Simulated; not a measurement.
# H-terminated Si(111) with 1 oxygen atom in back bonds of a 2×2 cell: bands and core levels, part 3 of 4

Aim: core-level components, unfolded bands and work function of H-terminated Si(111) with 1 oxygen atom in back bonds of a 2×2 cell.

DFT, PBE, plane-wave PAW, scalar-relativistic; PAW set soft_1.

So far, gap on the k-mesh (eV): step 2 (relaxation) 1.12.

**3. Layer-resolved bands, DOS and potential (continued)**

From the valence-band maximum. The planar mean, electrostatic potential by z:

```csv
z (Å),"planar mean, electrostatic potential (eV)"
0,4.87
2,4.73
4,4.73
6,4.59
8,-3.62
10,0.0167
12,-9.88
14,-0.0296
16,-4.92
18,4.84
20,5.01
22,5.01
24,4.89
```

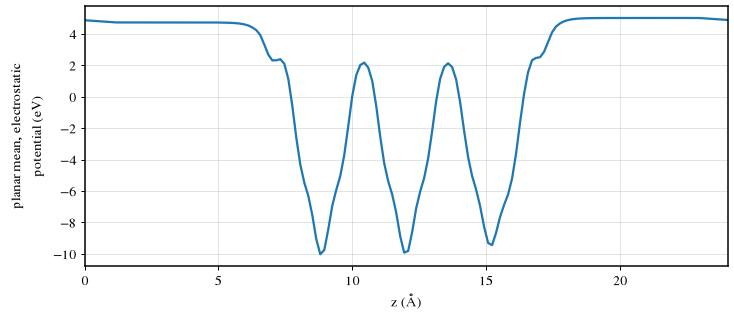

Planar mean, electrostatic potential, plotted against z.

The intensity has structure finer than the step of the table below, so its rows give means over 2 eV, whole bins alone (the curve runs from -21.9 to 1.38 eV). Peaks (eV: height): O K -4.6: 99.4; O K, E along x -4.6: 167; O K, E along y -9.8: 43.4, -5.3: 66.9; O K, E along z -4.8: 107; Si K-beta -2.2: 100.0.

Shapes are the site's partial DOS without matrix elements, which overweights lines from ligand s bands. The intensity by emission energy less the core level's binding energy, zero at the valence-band maximum; means over each step; 7 of 9 lines; values in % of the unpolarised maximum:

```csv
emission energy less the core level's binding energy (eV),O K,"O K, E along x","O K, E along y","O K, E along z",Si K-beta,"Si K-beta, E along x","Si K-beta, E along y"
-20,0.680,0.0771,0.387,1.58,0.874,0.291,1.64
-18,0.249,0.102,0.284,0.360,0.444,0.328,0.598
-16,0.268,0.142,0.423,0.237,0.490,0.472,0.523
-14,0.469,0.213,0.869,0.326,0.809,0.822,0.824
-12,1.81,0.380,4.24,0.794,2.55,2.66,2.63
-10,12.9,1.10,33.3,4.24,11.1,12.2,11.7
-8,16.0,3.85,33.9,10.2,16.1,17.2,16.7
-6,38.2,26.6,38.2,49.6,28.6,26.2,25.4
-4,53.8,84.3,19.1,58.0,57.2,53.9,51.1
-2,24.6,34.4,10.3,29.2,92.6,94.2,91.7
0,7.92,18.0,2.84,2.89,25.1,30.9,28.7
```

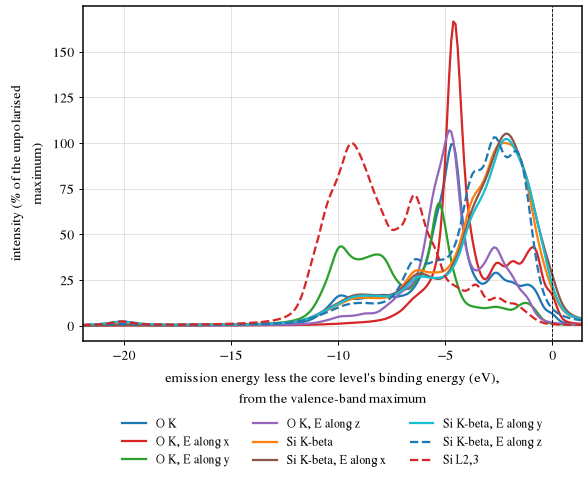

Intensity against emission energy less the core level's binding energy.

Window up to 4.7 eV. Shell moments, by row:

```csv
element,shell,occupied states an atom,centre of occupied part (eV),rms width of occupied part (eV),centre up to the window's top (eV),rms width up to the window's top (eV)
H,1s,1.029,-4.807,2.328,-2.735,4.138
O,2s,1.647,-18.41,4.637,-16.82,7.169
O,2p,5.068,-5.111,2.643,-4.717,3.125
Si,3s,1.191,-7.957,2.55,-5.219,5.272
Si,3p,2.712,-3.673,2.691,-1.289,4.015
```

The spectra weight each projected shell by its atomic cross section (Dirac–Hartree–Slater) and angular factor, for unpolarised light with the analyser at 60° from the beam. Broadening, on top of any smearing of the DOS itself: a Gaussian of 0.6 eV and a Lorentzian of 0.1 eV plus 0.05 times the binding energy (full widths), Fermi edge at 300 K. Each atom is damped by exp[−depth/(λ cos θ)], θ = 60° from the normal, λ from the universal curve. Curves are cut 10 eV under the photon energy, above any shell that the free atom's threshold puts out of reach, or at the lower edge of the window: 11.2 eV at 21.2 eV, 21.9 eV at 150 eV, 21.9 eV at 1253.6 eV, 21.9 eV at 1486.7 eV and 21.9 eV at 9251.7 eV. Dipole terms alone, which is rough above 3 keV; no background, satellites or final-state effects.

How the area divides among the shells (%):

```csv
shell,21.2 eV,150 eV,1253.6 eV,1486.7 eV,9251.7 eV
H 1s,33.6,1.4,0.1,0.1,0.0
O 2s,0.0,13.9,10.6,10.2,6.1
O 2p,47.0,27.9,2.4,1.9,0.2
Si 3s,5.6,19.9,61.3,64.8,88.2
Si 3p,13.9,36.9,25.5,23.0,5.5
```

Regions along c: top from 13.9 to 21.1 Å, middle from 10.3 to 13.9 Å, bottom from 3.0 to 10.3 Å.

The largest force component on a free atom is 0.019 eV/Å, so the atoms are at rest for these settings too.

**4. Z+1 stand-in on atom 6**

System of this step: Si23PH8O. The cell holds 33 atoms: 8 H, 1 O, 1 P and 23 Si. Cell: a = 7.679 Å, b = 7.679 Å, c = 24.184 Å, α = 90.0°, β = 90.0°, γ = 60.0°. It derives from Si. Regions: ad, 5 atoms (4 H and 1 O); L1, 4 atoms (1 P and 3 Si); L2, 4 atoms (4 Si); L3, 4 atoms (4 Si); mid, 4 atoms (4 Si); rest, 12 atoms (8 Si and 4 H). Vacuum lies along c.

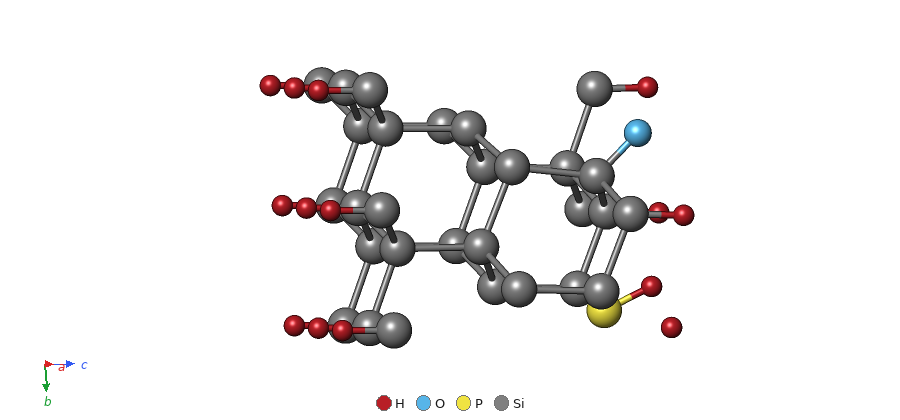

The cell of this step (hydrogen red, oxygen blue, phosphorus yellow, silicon grey). Bonds to atoms that aren't drawn are left out. Some periodic images of atoms are drawn too.

An atom with a screened core hole acts much like the next element, so total energies with that element on different sites give core-level shifts.

Contents of input.yaml:

```yaml
crystal:
  lattice:
    - [7.6791796437, 0.0, 0.0]
    - [3.8395898218, 6.6503646517, 0.0]
    - [0.0, 0.0, 24.1837769138]
  atoms:
    - { symbol: H, position: [0.0800660869, -0.1601321737, 0.7090408844] }
    - { symbol: H, position: [0.4989649552, 0.0020700896, 0.7043079909] }
    - { symbol: H, position: [-0.0039046807, 0.5246846414, 0.703867776] }
    - { symbol: H, position: [0.4792200393, 0.5246846414, 0.703867776] }
    - { symbol: O, position: [0.9082381953, 0.1835236095, 0.6646067182] }
    - { symbol: P, position: [0.0301777458, -0.0603554916, 0.6534577348] }
    - { symbol: Si, position: [0.4958327791, 0.0083344418, 0.6422122417] }
    - { symbol: Si, position: [-0.0037594824, 0.5184498734, 0.6417724367] }
    - { symbol: Si, position: [0.485309609, 0.5184498734, 0.6417724367] }
    - { symbol: Si, position: [0.8181389082, 0.3637221835, 0.6162337799] }
    - { symbol: Si, position: [0.3291029164, 0.3417941672, 0.6101390573] }
    - { symbol: Si, position: [0.8262204654, 0.8434275488, 0.607749216] }
    - { symbol: Si, position: [0.3303519858, 0.8434275488, 0.607749216] }
    - { symbol: Si, position: [0.8373994853, 0.3252010294, 0.5168267991] }
    - { symbol: Si, position: [0.332691267, 0.3346174659, 0.5126684765] }
    - { symbol: Si, position: [0.8319898674, 0.833929207, 0.5111468338] }
    - { symbol: Si, position: [0.3340809257, 0.833929207, 0.5111468338] }
    - { symbol: Si, position: [0.1660649085, 0.1677389128, 0.4797603539] }
    - { symbol: Si, position: [0.6661961786, 0.1677389128, 0.4797603539] }
    - { symbol: Si, position: [0.1664157847, 0.6671684305, 0.4794888339] }
    - { symbol: Si, position: [0.6701424349, 0.6597151303, 0.4805132281] }
    - { symbol: Si, position: [0.1666666665, 0.166666667, 0.382229501] }
    - { symbol: Si, position: [0.6666666665, 0.166666667, 0.382229501] }
    - { symbol: Si, position: [0.1666666665, 0.666666667, 0.382229501] }
    - { symbol: Si, position: [0.6666666665, 0.666666667, 0.382229501] }
    - { symbol: Si, position: [0.0, 0.0, 0.349821288] }
    - { symbol: Si, position: [0.5, 0.0, 0.349821288] }
    - { symbol: Si, position: [0.0, 0.5, 0.349821288] }
    - { symbol: Si, position: [0.5, 0.5, 0.349821288] }
    - { symbol: H, position: [0.0, 0.0, 0.289450239] }
    - { symbol: H, position: [0.5, 0.0, 0.289450239] }
    - { symbol: H, position: [0.0, 0.5, 0.289450239] }
    - { symbol: H, position: [0.5, 0.5, 0.289450239] }
kpoints:
  mp_grid: { grid: [3, 3, 1] }
scf:
  occupations: { method: fermi_dirac, width: 0.02 }
  n_extra_bands: 25
hamiltonian:
  xc: pbe
  pseudopotentials: { kind: paw, paw: { folder: soft_1 } }
output:
  forces: true
  write_potential: true
  volumetric_format: []
efield:
  axis: 3
  dipole_correction: true
```

The run is started by

```
> dft run input.yaml --threads 4 --pin off --max-ram 11264MiB --backend cpu --events-out ev --progress --plain --runs-dir out
```

Numbers of over 12 decimals in the logs are rounded to 6 here.

Output:

```text
[...]
Crystal: 33 atoms, lattice volume = 1235.050 Å³
Basis set: ecut = 420 eV, 24063 PW (Γ), exchange–correlation on 108×108×324 points (8 copies of the dense FFT grid, shifted against one another)
Bands: 81, of which v1, the nominal top of the filled ones, is band 56 counted from 1 (55 counted from 0)
Symmetry: 2 space group operations
[...]
k-points: 4 of 9 (time reversal used)
[...]
SCF iter   1: F=—  HF=-16077.823144 eV  |F-HF|=—  |Δ(HF+E_count)|=         —  Δρ=4.28e-2  dr2=2.12e1  ethr=3.10e-3  p=0.000 e·Å  D=2.06e-7 V/Å  ΔV_dip=-0.00 eV  dr2_dipole=1.82e-1  V_vac-E_F(+/−)=5.48/5.48 eV  ⟨swp⟩=10.2  Hψ=2159  notcnv=0  defer=13
[...]
SCF iter  11: F=-16071.853907 eV  HF=-16071.853907 eV  |F-HF|=1.11e-8  |Δ(HF+E_count)|=   5.53e-8  Δρ=8.41e-7  dr2=2.15e-8  ethr=9.01e-11  p=0.090 e·Å  D=1.32e-2 V/Å  ΔV_dip=-0.32 eV  dr2_dipole=9.86e-10  V_vac-E_F(+/−)=3.20/3.52 eV  ⟨swp⟩=12.5  Hψ=2382  notcnv=0
SCF 1 converged in 11 iterations: F = -16071.853907 eV  dr2 = 2.15e-8
[...]
SCF converged after 11 iterations
Free energy (F): -16071.853907 eV
[...]
Internal energy: -16071.846728 eV  (E = F + TS)
E sigma→0 (E₀):  -16071.850318 eV
Entropy (-TS):   -0.007178 eV (-0.218 meV/atom)
Fermi energy:    0.997968 eV
Dipole field:    D = 0.013146 V/Å  (p = 0.089728 e·Å, saw-weighted, corrected)
Work function:   Φ+ = 3.1982 eV   Φ− = 3.5161 eV
[...]
--- Forces (eV/Å), atoms counted from 1 ---
  atom   1  H     -0.00000000     0.88368530    -0.99605117
  atom   2  H      0.00000000    -0.03790502     0.01670333
  atom   3  H      0.00998968     0.02746511     0.07348224
  atom   4  H     -0.00998968     0.02746511     0.07348224
  atom   5  O      0.00000000    -2.00554470     0.76197602
  atom   6  P      0.00000000    -0.25108838    -0.17453728
  atom   7  Si    -0.00000000     0.06971005    -0.13771822
  atom   8  Si     0.26755312    -0.05459832     0.03584224
  atom   9  Si    -0.26755312    -0.05459832     0.03584224
  atom  10  Si    -0.00000000     0.77038913    -1.01527339
  atom  11  Si    -0.00000000     0.02374258     0.02614400
  atom  12  Si    -0.08175618     0.20313774     0.46696859
  atom  13  Si     0.08175618     0.20313774     0.46696859
  atom  14  Si     0.00000000    -0.06721275    -0.05295551
  atom  15  Si     0.00000000    -0.02039813    -0.12435338
  atom  16  Si     0.20705380     0.14628338    -0.16962496
  atom  17  Si    -0.20705380     0.14628338    -0.16962496
  atom  18  Si    -0.01691678     0.03237316     0.13002344
  atom  19  Si     0.01691678     0.03237316     0.13002344
  atom  20  Si     0.00000000    -0.01648984     0.08683332
  atom  21  Si     0.00000000    -0.10572621     0.35309729
  atom  22  Si    -0.04044826     0.08364928    -0.10272047
  atom  23  Si     0.04044826     0.08364928    -0.10272047
  atom  24  Si    -0.00000000     0.00839928    -0.16651479
  atom  25  Si     0.00000000    -0.08805580    -0.05118997
  atom  26  Si     0.00000000    -0.02885344     0.91158255
  atom  27  Si    -0.00000000     0.04817894     0.97999624
  atom  28  Si     0.05669493    -0.03136116     0.89621696
  atom  29  Si    -0.05669493    -0.03136116     0.89621696
  atom  30  H     -0.00000000     0.00432514    -0.77284929
  atom  31  H      0.00000000    -0.02514249    -0.76176566
  atom  32  H     -0.01172025     0.01204103    -0.77177726
  atom  33  H      0.01172025     0.01204103    -0.77177726
  max |Σ_I F_I| component: 5.43e-5 eV/Å
--- Band table (eV) ---
  k-point 0: bands = [... 52 lower, -0.8547, -0.2976, -0.2840, 0.4007, 0.9277, 1.0135, 1.1461, 1.2866, ... 21 higher]
  k-point 1: bands = [... 52 lower, -1.3908, -1.0157, -0.6540, 0.6254, 1.1139, 1.4555, 1.6389, 1.6792, ... 21 higher]
  k-point 2: bands = [... 52 lower, -1.4313, -1.2235, -0.6983, 1.0561, 1.2989, 1.5145, 1.8021, 1.9044, ... 21 higher]
  k-point 3: bands = [... 52 lower, -1.5503, -1.5329, -1.3564, 1.2817, 1.7756, 1.8997, 2.2653, 2.2802, ... 21 higher]
```

Run time: 9.2 s. Hardware: 4 threads of AMD EPYC 9B45 (Zen 5), shared host; peak memory 2.1 GiB.

This run has no spin polarisation although its electron count is odd.

Numbers from this step:

```
free energy             : -16071.8539 eV
energy at zero smearing : -16071.8503 eV
smearing term TS        : 0.007178 eV
Fermi energy            : 0.9980 eV
```

**5. Z+1 stand-in on atom 9**

System of this step: Si23PH8O. The cell holds 33 atoms: 8 H, 1 O, 23 Si and 1 P. Cell: a = 7.679 Å, b = 7.679 Å, c = 24.184 Å, α = 90.0°, β = 90.0°, γ = 60.0°. It derives from Si. Regions: ad, 5 atoms (4 H and 1 O); L1, 4 atoms (3 Si and 1 P); L2, 4 atoms (4 Si); L3, 4 atoms (4 Si); mid, 4 atoms (4 Si); rest, 12 atoms (8 Si and 4 H). Vacuum lies along c.

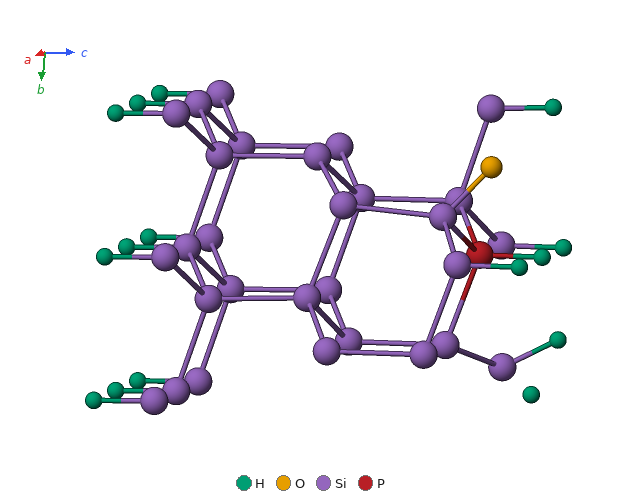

The cell of this step (hydrogen teal, oxygen orange, silicon purple, phosphorus red). Bonds to atoms that aren't drawn are left out. Some periodic images of atoms are drawn too.

The same swap on atom 9.

input.yaml, as its differences from that of step 4:

```diff
@@ -11,6 +11,6 @@
     - { symbol: O, position: [0.9082381953, 0.1835236095, 0.6646067182] }
-    - { symbol: P, position: [0.0301777458, -0.0603554916, 0.6534577348] }
+    - { symbol: Si, position: [0.0301777458, -0.0603554916, 0.6534577348] }
     - { symbol: Si, position: [0.4958327791, 0.0083344418, 0.6422122417] }
     - { symbol: Si, position: [-0.0037594824, 0.5184498734, 0.6417724367] }
-    - { symbol: Si, position: [0.485309609, 0.5184498734, 0.6417724367] }
+    - { symbol: P, position: [0.485309609, 0.5184498734, 0.6417724367] }
     - { symbol: Si, position: [0.8181389082, 0.3637221835, 0.6162337799] }
```

Output:

```text
[...]
Crystal: 33 atoms, lattice volume = 1235.050 Å³
Basis set: ecut = 420 eV, 24063 PW (Γ), exchange–correlation on 108×108×324 points (8 copies of the dense FFT grid, shifted against one another)
Bands: 81, of which v1, the nominal top of the filled ones, is band 56 counted from 1 (55 counted from 0)
Symmetry: 1 space group operations
[...]
k-point 1: bands = [... 52 lower, -1.4281, -0.9367, -0.6173, 0.7476, 1.1656, 1.4725, 1.6305, 1.7091, ... 21 higher]
  k-point 2: bands = [... 52 lower, -1.4622, -1.4015, -0.7774, 0.8532, 1.2356, 1.5334, 1.6796, 1.8588, ... 21 higher]
  k-point 4: bands = [... 52 lower, -1.6029, -1.4999, -1.2430, 1.4248, 1.8266, 1.9850, 2.1604, 2.2706, ... 21 higher]
[key lines of the parts left out:]
SCF converged after 12 iterations
Free energy (F): -16072.772713 eV
Fermi energy:    0.837584 eV
Dipole field:    D = 0.006996 V/Å  (p = 0.047752 e·Å, saw-weighted, corrected)
Work function:   Φ+ = 3.4494 eV   Φ− = 3.6186 eV
```

Run time: 9.6 s. Hardware: 4 threads; peak memory 2.2 GiB; 36 s of CPU time.

This step gave:

| Quantity | Value |
| --- | --- |
| free energy | -16072.7727 eV |
| energy at zero smearing | -16072.7688 eV |
| smearing term TS | 0.007738 eV |
| Fermi energy | 0.8376 eV |
| symmetry operations | 1 |

**6. Z+1 stand-in on atom 10**

System of this step: Si23PH8O. The cell holds 33 atoms: 8 H, 1 O, 23 Si and 1 P. Cell: a = 7.679 Å, b = 7.679 Å, c = 24.184 Å, α = 90.0°, β = 90.0°, γ = 60.0°. It derives from Si. Regions: ad, 5 atoms (4 H and 1 O); L1, 4 atoms (4 Si); L2, 4 atoms (1 P and 3 Si); L3, 4 atoms (4 Si); mid, 4 atoms (4 Si); rest, 12 atoms (8 Si and 4 H). Vacuum lies along c.

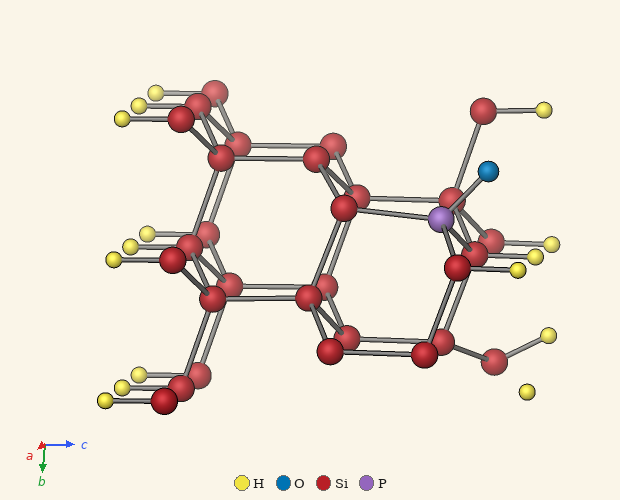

The cell of this step (hydrogen yellow, oxygen blue, silicon red, phosphorus purple). Bonds to atoms that aren't drawn are left out. Some periodic images of atoms are drawn too.

The same swap on atom 10.

input.yaml, as its differences from that of step 5:

```diff
@@ -14,4 +14,4 @@
     - { symbol: Si, position: [-0.0037594824, 0.5184498734, 0.6417724367] }
-    - { symbol: P, position: [0.485309609, 0.5184498734, 0.6417724367] }
-    - { symbol: Si, position: [0.8181389082, 0.3637221835, 0.6162337799] }
+    - { symbol: Si, position: [0.485309609, 0.5184498734, 0.6417724367] }
+    - { symbol: P, position: [0.8181389082, 0.3637221835, 0.6162337799] }
     - { symbol: Si, position: [0.3291029164, 0.3417941672, 0.6101390573] }
```

Output:

```text
[...]
Crystal: 33 atoms, lattice volume = 1235.050 Å³
Basis set: ecut = 420 eV, 24063 PW (Γ), exchange–correlation on 108×108×324 points (8 copies of the dense FFT grid, shifted against one another)
Bands: 81, of which v1, the nominal top of the filled ones, is band 56 counted from 1 (55 counted from 0)
Symmetry: 2 space group operations
[...]
k-point 1: bands = [... 52 lower, -1.4871, -1.0804, -0.7270, 0.5789, 0.8906, 1.3849, 1.5472, 1.6413, ... 21 higher]
  k-point 2: bands = [... 52 lower, -1.5502, -1.3072, -0.8170, 0.9422, 1.1948, 1.4059, 1.6125, 1.8018, ... 21 higher]
  k-point 3: bands = [... 52 lower, -1.7026, -1.5664, -1.4309, 1.0357, 1.6708, 2.0957, 2.1393, 2.2648, ... 21 higher]
[key lines of the parts left out:]
SCF converged after 11 iterations
Free energy (F): -16072.012477 eV
Fermi energy:    0.861049 eV
Dipole field:    D = -0.002163 V/Å  (p = -0.014762 e·Å, saw-weighted, corrected)
Work function:   Φ+ = 3.5737 eV   Φ− = 3.5214 eV
```

Elapsed: 8.6 s, on 4 threads; peak memory 2.1 GiB.

This step gave:

- free energy: -16072.0125 eV
- energy at zero smearing: -16072.0082 eV
- smearing term TS: 0.008524 eV
- Fermi energy: 0.8610 eV
- symmetry operations: 2

(Continued in part 4 of 4.)

[Logs are printed without paths, hosts, clocks, repeated set-up lines and the standing remarks that a program may print on its own settings, such as how far it seeks lower states.]

[Hosts, paths, dates, database ids (printed as entryN), source tags and the programs' standing remarks are cut or masked in the printed files.]

[Maps of the electrostatic potential energy from the program leave out the sawtooth potential of an applied field or a dipole correction, so their vacuum need not be flat; work functions include it.]
